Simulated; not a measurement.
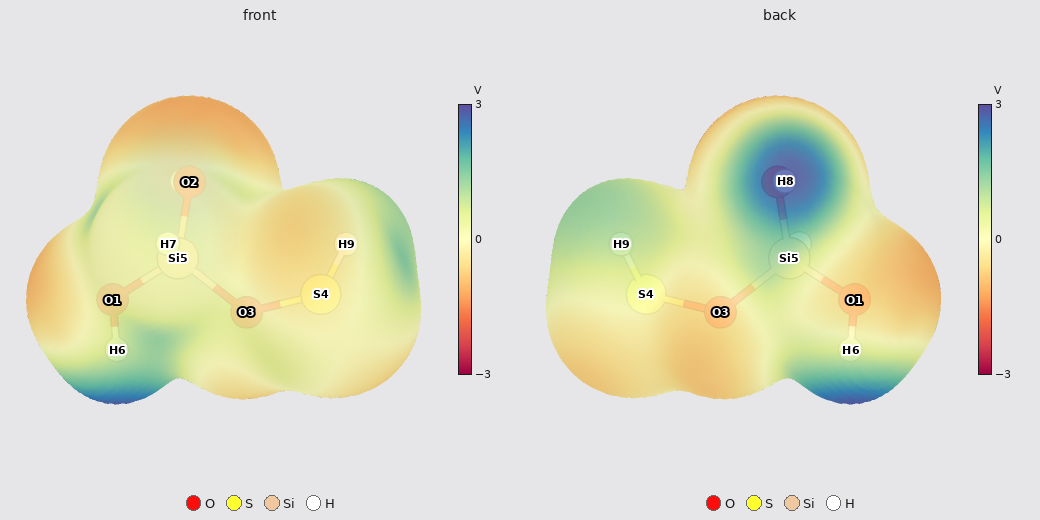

H4O3SSi. The electrostatic potential painted on the density surface at 0.002 e/bohr³, seen from the front and from behind; the colour scale runs from red (negative) to blue (positive).

Geometry: PBE0-D3(BJ)/def2-SVP.

Method: isolated molecule in a Gaussian basis; Kohn-Sham density functional theory, functional PBE0.

Input file:

```
crystal:
  periodic: [false, false, false]
  atoms:
    - symbol: O
      position_ang: [0.239830, 0.794951, -1.841297]
    - symbol: O
      position_ang: [2.201553, 1.725592, -0.268949]
    - symbol: O
      position_ang: [1.322972, -0.893030, -0.148660]
    - symbol: S
      position_ang: [1.808998, -1.418414, 1.369678]
    - symbol: Si
      position_ang: [0.896852, 0.724164, -0.330380]
    - symbol: H
      position_ang: [-0.139270, -0.024859, -2.172626]
    - symbol: H
      position_ang: [0.003606, 1.129601, 0.771998]
    - symbol: H
      position_ang: [2.728178, 1.776991, -1.073074]
    - symbol: H
      position_ang: [3.089702, -0.971859, 1.319929]
basis:
  gaussian: {orbitals: def2-TZVPD}
output: {forces: true, orbitals: {seedname: orbitals}}
hamiltonian: {xc: {name: PBE0}}
```

Launched as:

```sh
dft run input.yaml --threads 2 --pin off --max-ram 4350MiB --events-out events.jsonl --progress --plain --runs-dir runs
```

Describe the electrostatic potential map.

Answer. The most negative region (about −1.2 V, or −28 kcal/mol for a unit charge) lies over O2, the most positive (about +2.8 V, or +65 kcal/mol for a unit charge) over H6 and H8. O2 is a likely acceptor of a hydrogen bond.

The run behind this (9 atoms in its input) took 10 s (wall time) on 2 threads of Intel Xeon at 2.7 GHz. The host was shared, so the time is rough. The program was a development build.
